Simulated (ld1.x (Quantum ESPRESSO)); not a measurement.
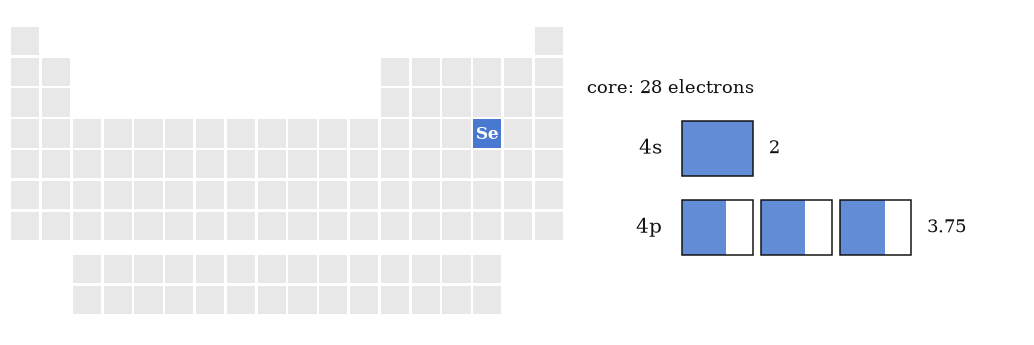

Left, the place of selenium in the periodic table; right, the valence shells of the reference configuration: a box for each of the 2l + 1 orbitals, shaded by the share of the shell that is filled, with the electron count at the right.

# Run report: Se, pseudopotential generation (part 1 of 2)

- system: selenium (Se, Z = 34), core [Ar] 3d10, reference valence 4s2 4p3.75 (an ion of charge +0.25), valence charge 6.
- method: TM potential, LDA (PZ), scalar-relativistic, made with ld1.x (Quantum ESPRESSO) 7.5

## Results in brief

- outcome: generated, with a ghost state
- cutoffs needed: 70 Ry and 260 Ry (the cutoffs, on a coarse ladder, from which the occupation-weighted sum of valence levels, in a spherical-Bessel basis at the reference potential, stays within 10 and 1 mRy of its value at 400 Ry); ghost states and empty shells don't enter this sum
- ghost test: ghost state below the valence levels: p at -548.7 eV (spherical-Bessel basis up to 400 Ry, 20 bohr box)
- largest excitation error: -111 meV (all-electron minus pseudo) for 4s2 4p0, out of 7 test configurations
- clearest signs, in the scattering phases, of states that the all-electron atom lacks: s near 0.3 Ry
- range over which the phases arctan(r u′/u) at the test radius agree within 0.05 rad (a looser test near the poles than one of phase shifts): s: up to about 0.0 Ry; p: over the whole range computed; d: between about -2.7 and 0.9 Ry
- hardware: 1 CPU thread, shared host
- wall time: 1.4 s

## Remarks

The potential has a bound ghost state, so it can't be used as it stands.

## Input
```
 &input
   title='Se', zed=34., rel=1, dft='PZ', iswitch=3,
   config='[Ar] 3d10 4s2 4p3.75 4d-2',
   nld=3, rlderiv=1.65, eminld=-3.0, emaxld=5.0, deld=0.02
 /
 &inputp
   pseudotype=2, tm=.true., lloc=2,
   nlcc=.true., rcore=1.10,
   file_pseudopw='Se.UPF', file_wfcaegen='ae.wfc', file_wfcncgen='nc.wfc', file_beta='beta', file_chi='chi'
 /
3
4S  1  0   2.00   0.00  1.10  1.10  0.0
4P  2  1   3.75   0.00  1.50  1.50  0.0
4D  3  2  -2.00   0.05  1.45  1.45  0.0
 &test
   configts(1)='4s2 4p3.75'
 /
```

## Input of the test run
```
 &input
   title='Se', zed=34., rel=1, dft='PZ', iswitch=2,
   config='[Ar] 3d10 4s2 4p3.75 4d-2'
 /
 &test
   file_pseudo='Se.UPF', nconf=10,
   configts(1)='4s2 4p3.75',
   configts(2)='4s2 4p4',
   configts(3)='4s2 4p3',
   configts(4)='4s2 4p2',
   configts(5)='4s1 4p5',
   configts(6)='4s2 4p3.5',
   configts(7)='4s2 4p0',
   configts(8)='4s0 4p6',
   configts(9)='4s2 4p3.75', lsdts(9)=1,
   configts(10)='4s2 4p4', lsdts(10)=1
 /
```

Run as:
```bash
ld1.x < Se.in > Se.out
```

## Output
```
     Program LD1 v.7.5
     --------------------------- All-electron run ----------------------------

     Se
     scalar relativistic calculation

     atomic number is 34.00
     dft =PZ   lsd =0 sic =0 latt =0  beta=0.20 tr2=1.0E-14
     Exchange-correlation= PZ
                           (   1   1   0   0   0   0   0)
     mesh =1211 r(mesh) =  99.34906 a.u. xmin = -7.00 dx = 0.01250
     1 Ry =  13.60569312 eV, c = 137.03599908

     n l     nl                  e(Ry)          e(Ha)          e(eV)
     1 0     1S 1( 2.00)      -917.7147      -458.8574    -12486.1448
     2 0     2S 1( 2.00)      -118.1243       -59.0622     -1607.1635
     2 1     2P 1( 6.00)      -104.0284       -52.0142     -1415.3784
     3 0     3S 1( 2.00)       -15.8101        -7.9050      -215.1069
     3 1     3P 1( 6.00)       -11.4029        -5.7014      -155.1438
     3 2     3D 1(10.00)        -4.1030        -2.0515       -55.8246
     4 0     4S 1( 2.00)        -1.4513        -0.7256       -19.7455
     4 1     4P 1( 3.75)        -0.6439        -0.3219        -8.7605

     final scf error:  8.8E-15 reached in  29 iterations

     Etot =   -4853.432513 Ry,   -2426.716256 Ha,  -66034.313362 eV

     Ekin =    4950.859132 Ry,    2475.429566 Ha,   67359.870048 eV
     Encl =  -11701.378064 Ry,   -5850.689032 Ha, -159205.359055 eV
     Eh   =    2066.102082 Ry,    1033.051041 Ha,   28110.750882 eV
     Exc  =    -169.015662 Ry,     -84.507831 Ha,   -2299.575236 eV

     normalization and overlap integrals

     s(1S/1S) =  1.000000  <r> =   0.0441  <r2> =    0.0026  r(max) =   0.0287
     s(2S/2S) =  1.000000  <r> =   0.1962  <r2> =    0.0454  r(max) =   0.1651
     s(2P/2P) =  1.000000  <r> =   0.1713  <r2> =    0.0359  r(max) =   0.1318
     s(3S/3S) =  1.000000  <r> =   0.5752  <r2> =    0.3812  r(max) =   0.5021
     s(3P/3P) =  1.000000  <r> =   0.5904  <r2> =    0.4092  r(max) =   0.5021
     s(3D/3D) =  1.000000  <r> =   0.6310  <r2> =    0.4986  r(max) =   0.4487
     s(4S/4S) =  1.000000  <r> =   1.7774  <r2> =    3.6310  r(max) =   1.4898
     s(4P/4P) =  1.000000  <r> =   2.2446  <r2> =    5.9255  r(max) =   1.7747

     ------------------------ End of All-electron run ------------------------

     --------------------- Generating NC pseudopotential ---------------------

      Generating local pot.: lloc=2, matching radius rcloc =   1.4500

      Computing core charge for nlcc:

       r > 1.10 : true rho core
       r < 1.10 : rho core = a sin(br)/r    a=   9.08  b=   2.43

      Integrated core pseudo-charge :   5.43

      Wfc   4S  rcut= 1.104  Using Troullier-Martins method

      Wfc   4P  rcut= 1.490  Using Troullier-Martins method

     ------------------- End of pseudopotential generation -------------------

     --------------------------- All-electron run ----------------------------

     Se
     scalar relativistic calculation

     atomic number is 34.00
     dft =PZ   lsd =0 sic =0 latt =0  beta=0.20 tr2=1.0E-14
     Exchange-correlation= PZ
                           (   1   1   0   0   0   0   0)
     mesh =1211 r(mesh) =  99.34906 a.u. xmin = -7.00 dx = 0.01250
     1 Ry =  13.60569312 eV, c = 137.03599908

     n l     nl                  e(Ry)          e(Ha)          e(eV)
     1 0     1S 1( 2.00)      -917.7147      -458.8574    -12486.1448
     2 0     2S 1( 2.00)      -118.1243       -59.0622     -1607.1635
     2 1     2P 1( 6.00)      -104.0284       -52.0142     -1415.3784
     3 0     3S 1( 2.00)       -15.8101        -7.9050      -215.1069
     3 1     3P 1( 6.00)       -11.4029        -5.7014      -155.1438
     3 2     3D 1(10.00)        -4.1030        -2.0515       -55.8246
     4 0     4S 1( 2.00)        -1.4513        -0.7256       -19.7455
     4 1     4P 1( 3.75)        -0.6439        -0.3219        -8.7605

     final scf error:  8.8E-15 reached in  29 iterations

     Etot =   -4853.432513 Ry,   -2426.716256 Ha,  -66034.313362 eV

     Ekin =    4950.859132 Ry,    2475.429566 Ha,   67359.870048 eV
     Encl =  -11701.378064 Ry,   -5850.689032 Ha, -159205.359055 eV
     Eh   =    2066.102082 Ry,    1033.051041 Ha,   28110.750882 eV
     Exc  =    -169.015662 Ry,     -84.507831 Ha,   -2299.575236 eV

     normalization and overlap integrals

     s(1S/1S) =  1.000000  <r> =   0.0441  <r2> =    0.0026  r(max) =   0.0287
     s(2S/2S) =  1.000000  <r> =   0.1962  <r2> =    0.0454  r(max) =   0.1651
     s(2P/2P) =  1.000000  <r> =   0.1713  <r2> =    0.0359  r(max) =   0.1318
     s(3S/3S) =  1.000000  <r> =   0.5752  <r2> =    0.3812  r(max) =   0.5021
     s(3P/3P) =  1.000000  <r> =   0.5904  <r2> =    0.4092  r(max) =   0.5021
     s(3D/3D) =  1.000000  <r> =   0.6310  <r2> =    0.4986  r(max) =   0.4487
     s(4S/4S) =  1.000000  <r> =   1.7774  <r2> =    3.6310  r(max) =   1.4898
     s(4P/4P) =  1.000000  <r> =   2.2446  <r2> =    5.9255  r(max) =   1.7747

     ------------------------ End of All-electron run ------------------------

     Computing logarithmic derivative in   1.65683
     Computing logarithmic derivative in   1.65683
     Computing the partial wave expansion
     R is outside the sphere for l=    0 j= 0.00
     R is outside the sphere for l=    1 j= 0.00
       no projector for channel:   2

     ---------------------- Testing the pseudopotential ----------------------

     Se
     scalar relativistic calculation

     atomic number is 34.00   valence charge is  6.00
     dft =PZ   lsd =0 sic =0 latt =0  beta=0.20 tr2=1.0E-14
     mesh =1211 r(mesh) =  99.34906 xmin = -7.00 dx = 0.01250

     n l     nl             e AE (Ry)        e PS (Ry)    De AE-PS (Ry)
     1 0     4S   1( 2.00)       -1.45126       -1.45124       -0.00002
     2 1     4P   1( 3.75)       -0.64388       -0.64388       -0.00000

     eps = 8.2E-17  iter =  4

     Etot =   -4853.432513 Ry,   -2426.716256 Ha,  -66034.313362 eV
     Etotps =   -26.505379 Ry,     -13.252689 Ha,    -360.624048 eV

     Ekin =       6.374664 Ry,       3.187332 Ha,      86.731717 eV
     Encl =     -34.499401 Ry,     -17.249701 Ha,    -469.388265 eV
     Ehrt =      14.371235 Ry,       7.185618 Ha,     195.530618 eV
     Ecxc =     -12.270910 Ry,      -6.135455 Ha,    -166.954238 eV
     (Ecc =      -7.655085 Ry,      -3.827542 Ha,    -104.152737 eV)
     Epseu=      -0.480966 Ry,      -0.240483 Ha,      -6.543880 eV

     ---------------------- End of pseudopotential test ----------------------
```

## Output of the test run (extracts)
```
     ---------------------- Testing the pseudopotential ----------------------

     Se
     scalar relativistic calculation

     atomic number is 34.00   valence charge is  6.00
     dft =PZ   lsd =0 sic =0 latt =0  beta=0.20 tr2=1.0E-14
     mesh =1211 r(mesh) =  99.34906 xmin = -7.00 dx = 0.01250

     n l     nl             e AE (Ry)        e PS (Ry)    De AE-PS (Ry)
     1 0     4S   1( 2.00)       -1.45126       -1.45124       -0.00002
     2 1     4P   1( 3.75)       -0.64388       -0.64388       -0.00000

     eps = 1.8E-17  iter =  4

     Etot =   -4853.432513 Ry,   -2426.716256 Ha,  -66034.313362 eV
     Etotps =   -26.505379 Ry,     -13.252689 Ha,    -360.624049 eV

     Ekin =       6.374664 Ry,       3.187332 Ha,      86.731715 eV
     Encl =     -34.499401 Ry,     -17.249701 Ha,    -469.388265 eV
     Ehrt =      14.371235 Ry,       7.185618 Ha,     195.530618 eV
     Ecxc =     -12.270910 Ry,      -6.135455 Ha,    -166.954237 eV
     (Ecc =      -7.655085 Ry,      -3.827542 Ha,    -104.152737 eV)
     Epseu=      -0.480966 Ry,      -0.240483 Ha,      -6.543880 eV

     ---------------------- End of pseudopotential test ----------------------

     ---------------------- Testing the pseudopotential ----------------------

     Se
     scalar relativistic calculation

     atomic number is 34.00   valence charge is  6.00
     dft =PZ   lsd =0 sic =0 latt =0  beta=0.20 tr2=1.0E-14
     mesh =1211 r(mesh) =  99.34906 xmin = -7.00 dx = 0.01250

     n l     nl             e AE (Ry)        e PS (Ry)    De AE-PS (Ry)
     1 0     4S   1( 2.00)       -1.28516       -1.28508       -0.00009
     2 1     4P   1( 4.00)       -0.48956       -0.48954       -0.00002

     eps = 3.1E-15  iter =  6

     Etot =   -4853.574020 Ry,   -2426.787010 Ha,  -66036.238661 eV
     Etotps =   -26.646904 Ry,     -13.323452 Ha,    -362.549601 eV
     dEtot_ae =      -0.141507 Ry
     dEtot_ps =      -0.141525 Ry,   Delta E=       0.000019 Ry

     Ekin =       6.474921 Ry,       3.237460 Ha,      88.095784 eV
     Encl =     -35.545061 Ry,     -17.772530 Ha,    -483.615189 eV
     Ehrt =      15.340851 Ry,       7.670425 Ha,     208.722907 eV
     Ecxc =     -12.408420 Ry,      -6.204210 Ha,    -168.825157 eV
     (Ecc =      -7.655085 Ry,      -3.827542 Ha,    -104.152737 eV)
     Epseu=      -0.509195 Ry,      -0.254597 Ha,      -6.927946 eV

     ---------------------- End of pseudopotential test ----------------------

     ---------------------- Testing the pseudopotential ----------------------

     Se
     scalar relativistic calculation

     atomic number is 34.00   valence charge is  6.00
     dft =PZ   lsd =0 sic =0 latt =0  beta=0.20 tr2=1.0E-14
     mesh =1211 r(mesh) =  99.34906 xmin = -7.00 dx = 0.01250

     n l     nl             e AE (Ry)        e PS (Ry)    De AE-PS (Ry)
     1 0     4S   1( 2.00)       -1.99043       -1.99090        0.00047
     2 1     4P   1( 3.00)       -1.14576       -1.14596        0.00021

     eps = 3.4E-15  iter =  7

     Etot =   -4852.764894 Ry,   -2426.382447 Ha,  -66025.229941 eV
     Etotps =   -25.837599 Ry,     -12.918800 Ha,    -351.538444 eV
     dEtot_ae =       0.667619 Ry
     dEtot_ps =       0.667780 Ry,   Delta E=      -0.000161 Ry

     Ekin =       5.947585 Ry,       2.973792 Ha,      80.921016 eV
     Encl =     -31.086262 Ry,     -15.543131 Ha,    -422.950147 eV
     Ehrt =      11.474006 Ry,       5.737003 Ha,     156.111807 eV
     Ecxc =     -11.812657 Ry,      -5.906329 Ha,    -160.719389 eV
     (Ecc =      -7.655085 Ry,      -3.827542 Ha,    -104.152737 eV)
     Epseu=      -0.360271 Ry,      -0.180135 Ha,      -4.901731 eV

     ---------------------- End of pseudopotential test ----------------------

     ---------------------- Testing the pseudopotential ----------------------

     Se
     scalar relativistic calculation

     atomic number is 34.00   valence charge is  6.00
     dft =PZ   lsd =0 sic =0 latt =0  beta=0.20 tr2=1.0E-14
     mesh =1211 r(mesh) =  99.34906 xmin = -7.00 dx = 0.01250

     n l     nl             e AE (Ry)        e PS (Ry)    De AE-PS (Ry)
     1 0     4S   1( 2.00)       -2.78636       -2.78849        0.00214
     2 1     4P   1( 2.00)       -1.88946       -1.89054        0.00108

     eps = 8.5E-15  iter =  6

     Etot =   -4851.253885 Ry,   -2425.626942 Ha,  -66004.671617 eV
     Etotps =   -24.325771 Ry,     -12.162886 Ha,    -330.968977 eV
     dEtot_ae =       2.178628 Ry
     dEtot_ps =       2.179608 Ry,   Delta E=      -0.000979 Ry

     Ekin =       5.080885 Ry,       2.540443 Ha,      69.128967 eV
     Encl =     -26.021164 Ry,     -13.010582 Ha,    -354.035979 eV
     Ehrt =       7.844372 Ry,       3.922186 Ha,     106.728123 eV
     Ecxc =     -11.120061 Ry,      -5.560030 Ha,    -151.296134 eV
     (Ecc =      -7.655085 Ry,      -3.827542 Ha,    -104.152737 eV)
     Epseu=      -0.109804 Ry,      -0.054902 Ha,      -1.493954 eV

     ---------------------- End of pseudopotential test ----------------------

     ---------------------- Testing the pseudopotential ----------------------

     Se
     scalar relativistic calculation

     atomic number is 34.00   valence charge is  6.00
     dft =PZ   lsd =0 sic =0 latt =0  beta=0.20 tr2=1.0E-14
     mesh =1211 r(mesh) =  99.34906 xmin = -7.00 dx = 0.01250

     n l     nl             e AE (Ry)        e PS (Ry)    De AE-PS (Ry)
     1 0     4S   1( 1.00)       -1.34637       -1.34845        0.00208
     2 1     4P   1( 5.00)       -0.53416       -0.53436        0.00019

     eps = 7.7E-17  iter =  7

     Etot =   -4852.770045 Ry,   -2426.385023 Ha,  -66025.300033 eV
     Etotps =   -25.841992 Ry,     -12.920996 Ha,    -351.598206 eV
     dEtot_ae =       0.662467 Ry
     dEtot_ps =       0.663387 Ry,   Delta E=      -0.000920 Ry

     Ekin =       6.820919 Ry,       3.410460 Ha,      92.803334 eV
     Encl =     -34.249027 Ry,     -17.124513 Ha,    -465.981750 eV
     Ehrt =      15.041108 Ry,       7.520554 Ha,     204.644703 eV
     Ecxc =     -12.276597 Ry,      -6.138299 Ha,    -167.031616 eV
     (Ecc =      -7.655085 Ry,      -3.827542 Ha,    -104.152737 eV)
     Epseu=      -1.178395 Ry,      -0.589197 Ha,     -16.032878 eV

     ---------------------- End of pseudopotential test ----------------------
```

(Continued in part 2.)
